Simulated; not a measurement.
**C2H6Ga (SMILES C[Ga]C): methods side by side**

C2H6Ga: 9 atoms, total charge 0, spin state doublet. As SMILES, `C[Ga]C`. Geometry: optimised at wB97X-V/def2-SVP.

```tsv
atom	x (Å)	y (Å)	z (Å)
C	-1.2413	1.1616	0.1780
Ga	0.4605	0.3892	0.8775
C	1.2721	-1.1352	-0.1222
H	-2.0181	0.3755	0.1749
H	-1.0909	1.4841	-0.8681
H	-1.6102	2.0175	0.7623
H	2.2105	-1.5024	0.3190
H	1.4692	-0.8210	-1.1631
H	0.5482	-1.9693	-0.1584
```

Quantity: the adiabatic ionisation energy (to the singlet cation, shapes relaxed at wB97X-V/def2-SVP, no zero-point term), in eV. The values are calculated.

| level | kind | program | value (eV) | CPU time (all runs) |
| --- | --- | --- | --- | --- |
| UHF/def2-TZVP | Hartree–Fock | unnamed code | 5.53 | 5.9 s |
| UBLYP/def2-TZVP | GGA | unnamed code | 5.80 | 8.3 s |
| UPBE/def2-TZVP | GGA | unnamed code | 5.86 | 7.9 s |
| U-r2SCAN/def2-TZVP | meta-GGA | unnamed code | 5.98 | 15 s |
| UB3LYP/def2-TZVP | global hybrid | unnamed code | 5.97 | 11 s |
| UPBE0-D4/def2-TZVP | global hybrid | unnamed code | 5.91 | 12 s |
| UB2PLYP/def2-TZVP | double hybrid | unnamed code | 5.85 | 17 s |
| UMP2/def2-TZVP | perturbation theory | unnamed code | 5.78 | 9 s |

All-electron rows without a relativistic Hamiltonian named are non-relativistic. The values span 5.53 to 5.98 eV. In the correlated wave-function rows the outer d shell of Ga is correlated, in sets not made for it. Times are those of the runs behind each value, whatever else they computed, on shared processors: orders of magnitude only.

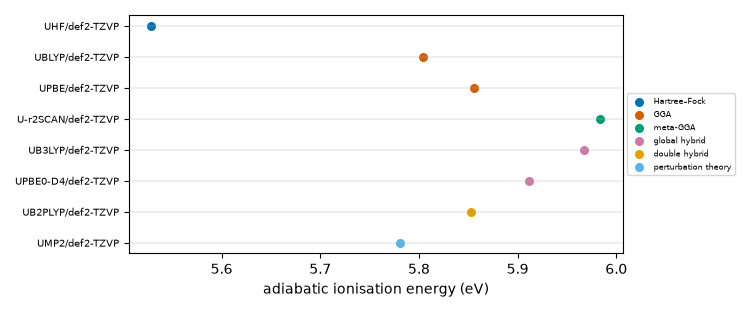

The values of the table, level by level.

Hardware for the timed runs behind this: one thread of Intel Xeon Platinum 8259CL (Skylake/Cascade Lake). The hosts were shared, and the program was a development build.
